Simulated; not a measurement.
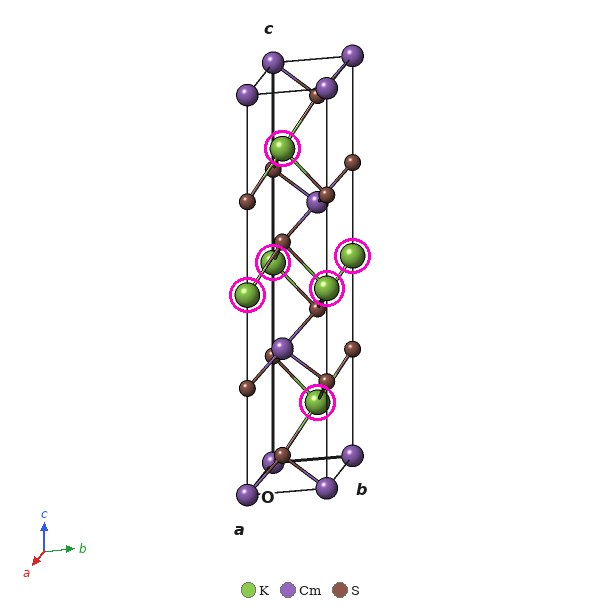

For KCmS2, the input geometry of an electronic-structure calculation (not necessarily at equilibrium); the starting structure was generated, so it need not be a known form of this composition: one unit cell; the ringed atoms, with their copies on corners, edges and faces, form one crystallographic orbit. The drawing is computed from the coordinates (standard cell, symmetry found to 0.002 Å).

a = 4.258 Å, b = 4.258 Å, c = 23.186 Å, α = 90.00°, β = 90.00°, γ = 120.00°; space group R-3m (No. 166, hexagonal axes).

### Which Wyckoff position do the ringed atoms fill?

K on 3b, site symmetry -3m: 36 operations a cell over 12 that keep the site give 3 atoms, with 0 free parameters.

### List their coordinates.

(1/3, 2/3, 1/6); (0, 0, 1/2); (2/3, 1/3, 5/6).

Cost: a run of the PBE single point behind this (4 atoms in its input) took 11 s of wall time on 2 threads of Arm Neoverse V1, with a peak memory of 0.52 GiB. The host was shared, so the time is rough. The program was a development build.
